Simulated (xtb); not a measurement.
# Frequency calculation of AlClF₂

- system: AlClF₂, SMILES [F][Al]([F])[Cl]
- method: GFN2-xTB (xtb 6.7.1 later snapshot)

The geometry was optimised with GFN2-xTB.

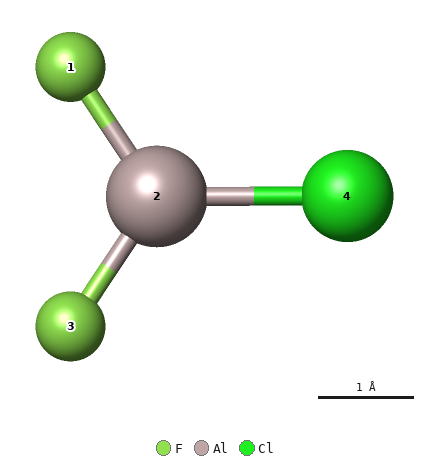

Fig. 1: The structure as given in the input (ball-and-stick view, seen on its broad side; atoms are numbered from 1 in the order of the input). Sticks mark near contacts. Bond lengths as drawn: Al–Cl 2.01 Å and Al–F 1.64 Å.

Key numbers:

```tsv
quantity	value
outcome	converged
electrons treated	24
total energy	−15.313999 hartree
dispersion energy	−0.001850 hartree
basis functions	28
HOMO	−13.01 eV
LUMO	−8.25 eV
zero-point energy	0.006219 hartree
dipole moment	1.95 D
wavenumbers, lowest and highest	146 and 838 cm⁻¹
hardware	1 thread of Arm Neoverse N1, 54 GiB of memory available, shared host
wall time	0.52 s
peak memory	0.072 GiB
```

The input (geom.xyz):
```
4
start
F      1.00650400     0.67843400     1.14734200
Al     0.03269100    -0.02397700     0.02533300
F      0.30098200    -1.63743700    -0.13392600
Cl    -1.34018600     0.98298000    -1.03875800
```

Launched with:
```bash
xtb geom.xyz --chrg 0 --hess --raman --ptb --parallel 1 > xtb.out 2> xtb.err
```

The program's output:
```
* xtb version 6.7.1
   ID    Z sym.   atoms
    1    9 F      1, 3
    2   13 Al     2
    3   17 Cl     4

           -------------------------------------------------
          |                Calculation Setup                |
           -------------------------------------------------

          program call               : xtb geom.xyz --chrg 0 --hess --raman --ptb --parallel 1
          coordinate file            : geom.xyz
          omp threads                :                     1

           -------------------------------------------------
          |                 G F N 2 - x T B                 |
           -------------------------------------------------

      * Hamiltonian:
        H0-scaling (s, p, d)           1.850000    2.230000    2.230000
        zeta-weighting                 0.500000
      * Dispersion:
        s8                             2.700000
        a1                             0.520000
        a2                             5.000000
        s9                             5.000000
      * Repulsion:
        kExp                           1.500000    1.000000
        rExp                           1.000000
      * Coulomb:
        alpha                          2.000000
        third order                    shell-resolved
        anisotropic                    true
        a3                             3.000000
        a5                             4.000000
        cn-shift                       1.200000
        cn-exp                         4.000000
        max-rad                        5.000000

          ...................................................
          :                      SETUP                      :
          :.................................................:
          :  # basis functions                  28          :
          :  # atomic orbitals                  26          :
          :  # shells                           10          :
          :  # electrons                        24          :
          :  max. iterations                   250          :
          :  Hamiltonian                  GFN2-xTB          :
          :  restarted?                      false          :
          :  GBSA solvation                  false          :
          :  PC potential                    false          :
          :  electronic temp.          300.0000000     K    :
          :  accuracy                    1.0000000          :
          :  -> integral cutoff          0.2500000E+02      :
          :  -> integral neglect         0.1000000E-07      :
          :  -> SCF convergence          0.1000000E-05 Eh   :
          :  -> wf. convergence          0.1000000E-03 e    :
          :  Broyden damping             0.4000000          :
          :  net charge                          0          :
          :  unpaired electrons                  0          :
          ...................................................

 iter      E             dE          RMSdq      gap      omega  full diag
   1    -15.3059615 -0.153060E+02  0.202E+01    5.68       0.0  T
   2    -15.3459277 -0.399661E-01  0.113E+01    4.89       1.0  T
   3    -15.3509670 -0.503930E-02  0.208E+00    4.39       1.0  T
   4    -15.3551886 -0.422164E-02  0.926E-01    4.81       1.0  T
   5    -15.3545496  0.639026E-03  0.669E-01    4.58       1.0  T
   6    -15.3551395 -0.589926E-03  0.572E-01    4.88       1.0  T
   7    -15.3554756 -0.336117E-03  0.304E-01    4.82       1.0  T
   8    -15.3555861 -0.110462E-03  0.618E-02    4.77       1.0  T
   9    -15.3555922 -0.611548E-05  0.337E-02    4.75       1.5  T
  10    -15.3555943 -0.209553E-05  0.235E-02    4.76       2.1  T
  11    -15.3555942  0.889596E-07  0.142E-02    4.76       3.5  T
  12    -15.3555944 -0.222666E-06  0.101E-03    4.76      49.3  T
  13    -15.3555944 -0.144205E-08  0.899E-05    4.76     556.1  T
  14    -15.3555944 -0.190941E-10  0.346E-05    4.76    1445.6  T

   *** convergence criteria satisfied after 14 iterations ***

         #    Occupation            Energy/Eh            Energy/eV
      -------------------------------------------------------------
         1        2.0000           -1.0782995             -29.3420
       ...           ...                  ...                  ...
         6        2.0000           -0.5287698             -14.3886
         7        2.0000           -0.5268890             -14.3374
         8        2.0000           -0.5255979             -14.3022
         9        2.0000           -0.5149310             -14.0120
        10        2.0000           -0.4932637             -13.4224
        11        2.0000           -0.4823946             -13.1266
        12        2.0000           -0.4780942             -13.0096 (HOMO)
        13                         -0.3030976              -8.2477 (LUMO)
        14                         -0.1654263              -4.5015
        15                         -0.0799835              -2.1765
        16                         -0.0699213              -1.9027
        17                         -0.0526377              -1.4323
       ...                                ...                  ...
        26                          1.0706741              29.1345
      -------------------------------------------------------------
                  HL-Gap            0.1749967 Eh            4.7619 eV
             Fermi-level           -0.3905959 Eh          -10.6287 eV

 SCC (total)                   0 d,  0 h,  0 min,  0.008 sec
 SCC setup                      ...        0 min,  0.000 sec (  1.270%)
 Dispersion                     ...        0 min,  0.000 sec (  0.346%)
 classical contributions        ...        0 min,  0.000 sec (  0.082%)
 integral evaluation            ...        0 min,  0.001 sec (  9.736%)
 iterations                     ...        0 min,  0.004 sec ( 45.841%)
 molecular gradient             ...        0 min,  0.003 sec ( 41.232%)
 printout                       ...        0 min,  0.000 sec (  1.217%)

         :::::::::::::::::::::::::::::::::::::::::::::::::::::
         ::                     SUMMARY                     ::
         :::::::::::::::::::::::::::::::::::::::::::::::::::::
         :: total energy             -15.313999059122 Eh    ::
         :: gradient norm              0.000022258082 Eh/a0 ::
         :: HOMO-LUMO gap              4.761902112382 eV    ::
         ::.................................................::
         :: SCC energy               -15.355594235315 Eh    ::
         :: -> isotropic ES            0.067686000697 Eh    ::
         :: -> anisotropic ES          0.002415466986 Eh    ::
         :: -> anisotropic XC         -0.004470700204 Eh    ::
         :: -> dispersion             -0.001850365526 Eh    ::
         :: repulsion energy           0.041595176193 Eh    ::
         :: add. restraining           0.000000000000 Eh    ::
         :: total charge               0.000000000000 e     ::
         :::::::::::::::::::::::::::::::::::::::::::::::::::::

           -------------------------------------------------
          |                Numerical Hessian                |
           -------------------------------------------------
step length          :   0.00500
SCC accuracy         :   0.30000
Hessian scale factor :   1.00000
frozen atoms in %    :   0.00000    0
RMS gradient         :   0.00002
estimated CPU  time      0.00 min
Hessian matrix computed using GFN2-xTB.

           -------------------------------------------------
          |                      P T B                      |
           -------------------------------------------------

                              @@@ @

Calculating vibrational intensities using PTB ...
estimated CPU  time      0.01 min
... done.

writing file <hessian>, containing the non-mass-weighted Hessian matrix in atomic units (Eₕ/Bohr²).

 projected vibrational frequencies (cm⁻¹)
eigval :       -0.00    -0.00     0.00     0.00     0.00     0.00
eigval :      145.73   188.52   263.99   501.70   792.53   837.55
           -------------------------------------------------
          |                Property Printout                |
           -------------------------------------------------

    * Orbital Energies and Occupations

         #    Occupation            Energy/Eh            Energy/eV
      -------------------------------------------------------------
         1        2.0000           -1.0782995             -29.3420
         2        2.0000           -0.8321943             -22.6452
         3        2.0000           -0.8225906             -22.3838
         4        2.0000           -0.5627455             -15.3131
         5        2.0000           -0.5343583             -14.5406
         6        2.0000           -0.5287698             -14.3886
         7        2.0000           -0.5268890             -14.3374
         8        2.0000           -0.5255979             -14.3022
         9        2.0000           -0.5149310             -14.0120
        10        2.0000           -0.4932636             -13.4224
        11        2.0000           -0.4823945             -13.1266
        12        2.0000           -0.4780942             -13.0096 (HOMO)
        13                         -0.3030977              -8.2477 (LUMO)
        14                         -0.1654263              -4.5015
        15                         -0.0799836              -2.1765
        16                         -0.0699214              -1.9027
        17                         -0.0526377              -1.4323
        18                         -0.0523843              -1.4254
        19                         -0.0159765              -0.4347
        20                         -0.0089547              -0.2437
        21                         -0.0017178              -0.0467
        22                          0.0213942               0.5822
        23                          0.0291070               0.7920
       ...                                ...                  ...
        26                          1.0706740              29.1345
      -------------------------------------------------------------
                  HL-Gap            0.1749965 Eh            4.7619 eV
             Fermi-level           -0.3905960 Eh          -10.6287 eV

     #   Z          covCN         q      C6AA      α(0)
     1   9          0.672    -0.228    11.551     4.012
     2  13          2.113     0.510   145.555    28.216
     3   9          0.672    -0.228    11.551     4.012
Molecule has the following symmetry elements: (C2) 2*(sigma)
It seems to be the C2v point group
     4  17          0.769    -0.054   100.666    15.348

 Mol. C6AA /au·bohr⁶  :        781.601646
 Mol. C8AA /au·bohr⁸  :      42020.891571
 Mol. α(0) /au        :         51.587602

Wiberg/Mayer (AO) data.
largest (>0.10) Wiberg bond orders for each atom

 ---------------------------------------------------------------------------
     #   Z sym  total        # sym  WBO       # sym  WBO       # sym  WBO
 ---------------------------------------------------------------------------
     1   9      1.343 --     2      1.244
     2  13      3.920 --     4      1.433     3      1.244     1      1.244
     3   9      1.343 --     2      1.244
     4  17      1.561 --     2      1.433
 ---------------------------------------------------------------------------

Topologies differ in total number of bonds
Writing topology from bond orders to xtbtopo.mol

molecular dipole:
                 x           y           z       tot (Debye)
 q only:       -0.396       0.291      -0.307
   full:       -0.526       0.386      -0.407       1.954
molecular quadrupole (traceless):
                xx          xy          yy          xz          yz          zz
 q only:        0.777       0.145      -1.477      -1.762      -0.928       0.700
  q+dip:        1.071      -0.418      -1.744      -1.308      -1.455       0.674
   full:        1.645       0.335      -3.141      -3.781      -1.955       1.496

           -------------------------------------------------
          |               Frequency Printout                |
           -------------------------------------------------
 projected vibrational frequencies (cm⁻¹)
eigval :       -0.00    -0.00     0.00     0.00     0.00     0.00
eigval :      145.73   188.52   263.99   501.70   792.53   837.55
 reduced masses (amu)
    1:     29.39    2:     20.04    3:     22.86    4:     25.91    5:     21.15    6:     25.87
    7:     23.01    8:     20.89    9:     24.80   10:     25.18   11:     23.19   12:     22.25
 IR intensities (km·mol⁻¹)
    1:      0.07    2:      0.13    3:      0.19    4:      0.08    5:      0.09    6:      0.02
    7:     23.68    8:     32.40    9:    125.43   10:     14.73   11:    196.44   12:    170.50
 Raman intensities (Ä⁴*amu⁻¹)
    1:      0.06    2:      0.15    3:      0.22    4:      0.06    5:      0.06    6:      0.02
    7:      0.98    8:      0.33    9:      0.41   10:      6.34   11:      1.05   12:      0.36
 output can be read by thermo (or use thermo option).
 writing <g98.out> molden fake output.
 recommended (thermochemical) frequency scaling factor: 1.0
           -------------------------------------------------
          |             Thermodynamic Functions             |
           -------------------------------------------------

c2v symmetry found (for desy threshold:  0.10E+00) used in thermo

          ...................................................
          :                      SETUP                      :
          :.................................................:
          :  # frequencies                           6      :
          :  # imaginary freq.                       0      :
          :  linear?                             false      :
          :  only rotor calc.                    false      :
          :  symmetry                              c2v      :
          :  rotational number                       2      :
          :  scaling factor                  1.0000000      :
          :  rotor cutoff                   50.0000000 cm⁻¹ :
          :  imag. cutoff                  -20.0000000 cm⁻¹ :
          :.................................................:

    mode    ω/cm⁻¹     T·S(HO)/kcal·mol⁻¹    T·S(FR)/kcal·mol⁻¹   T·S(vib)
   ------------------------------------------------------------------------
       1    145.73    -0.81311 ( 98.63%)    -0.73942 (  1.37%)    -0.81211
       2    188.52    -0.66856 ( 99.51%)    -0.66322 (  0.49%)    -0.66853
       3    263.99    -0.48754 ( 99.87%)    -0.56351 (  0.13%)    -0.48763
   ------------------------------------------------------------------------

   temp. (K)  partition function   enthalpy   heat capacity  entropy
                                   cal/mol     cal/K/mol   cal/K/mol   J/K/mol
 298.15  VIB   5.26                 1298.019      7.984      7.648
         ROT  0.623E+05              888.727      2.981     24.919
         INT  0.327E+06             2186.746     10.965     32.567
         TR   0.308E+26             1481.212      4.968     39.731
         TOT                        3667.9588    15.9332    72.2980   302.4950

       T/K    H(0)-H(T)+PV         H(T)/Eh          T*S/Eh         G(T)/Eh
   ------------------------------------------------------------------------
    298.15    0.584526E-02    0.120647E-01    0.343511E-01   -0.222864E-01
   ------------------------------------------------------------------------

         :::::::::::::::::::::::::::::::::::::::::::::::::::::
         ::                  THERMODYNAMIC                  ::
         :::::::::::::::::::::::::::::::::::::::::::::::::::::
         :: total free energy         -15.336285474974 Eh   ::
         ::.................................................::
         :: total energy              -15.313999059123 Eh   ::
         :: zero point energy           0.006219456167 Eh   ::
         :: G(RRHO) w/o ZPVE           -0.028505872017 Eh   ::
         :: G(RRHO) contrib.           -0.022286415850 Eh   ::
         :::::::::::::::::::::::::::::::::::::::::::::::::::::

           -------------------------------------------------
          | TOTAL ENERGY              -15.313999059123 Eh   |
          | TOTAL ENTHALPY            -15.301934338555 Eh   |
          | TOTAL FREE ENERGY         -15.336285474974 Eh   |
          | GRADIENT NORM               0.000022263829 Eh/α |
          | HOMO-LUMO GAP               4.761897621908 eV   |
           -------------------------------------------------

------------------------------------------------------------------------
------------------------------------------------------------------------
 total:
 *  cpu-time:     0 d,  0 h,  0 min,  0.496 sec
 * ratio c/w:     0.993 speedup
 SCF:
 *  cpu-time:     0 d,  0 h,  0 min,  0.006 sec
 * ratio c/w:     0.739 speedup
 analytical hessian:
 *  cpu-time:     0 d,  0 h,  0 min,  0.480 sec
 * ratio c/w:     0.997 speedup
```

File vibspectrum:
```
$vibrational spectrum
#  mode     symmetry     wave number   IR intensity   Raman activity   Raman scatt. cross-section   selection rules
#                           (cm⁻¹)      (km*mol⁻¹)      (Å⁴*amu⁻¹)             (Å²*sr⁻¹)              IR     RAMAN
     1                      -0.00         0.00000         0.00000             0.00000E+00              -       -
     2                      -0.00         0.00000         0.00000             0.00000E+00              -       -
     3                       0.00         0.00000         0.00000             0.00000E+00              -       -
     4                       0.00         0.00000         0.00000             0.00000E+00              -       -
     5                       0.00         0.00000         0.00000             0.00000E+00              -       -
     6                       0.00         0.00000         0.00000             0.00000E+00              -       -
     7        a            145.73        23.67846         0.98038             0.10767E-13             YES     YES
     8        a            188.52        32.39677         0.33438             0.23788E-14             YES     YES
     9        a            263.99       125.42782         0.40588             0.16834E-14             YES     YES
    10        a            501.70        14.72627         6.33505             0.10397E-13             YES     YES
    11        a            792.53       196.43927         1.04649             0.95197E-15             YES     YES
    12        a            837.55       170.49636         0.36333             0.30839E-15             YES     YES
$end
```

Standard error:
```
normal termination of xtb
```

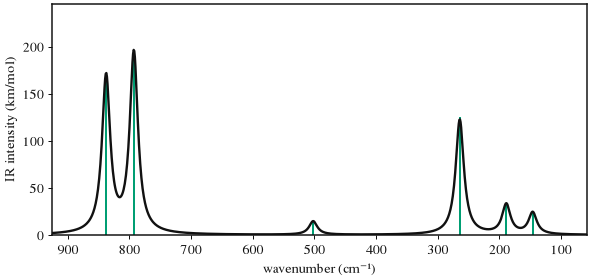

Fig. 2: Harmonic infrared spectrum, unscaled: sticks (degenerate modes added up, dark ones marked on the axis) with a Lorentzian envelope of 16 cm⁻¹ full width, scaled to the tallest stick. 6 modes from 146 to 838 cm⁻¹, none imaginary. The strongest line is at 793 cm⁻¹ (196 km/mol). All modes, in cm⁻¹ (km/mol): 146 (24), 189 (32), 264 (125), 502 (14.7), 793 (196), 838 (170).
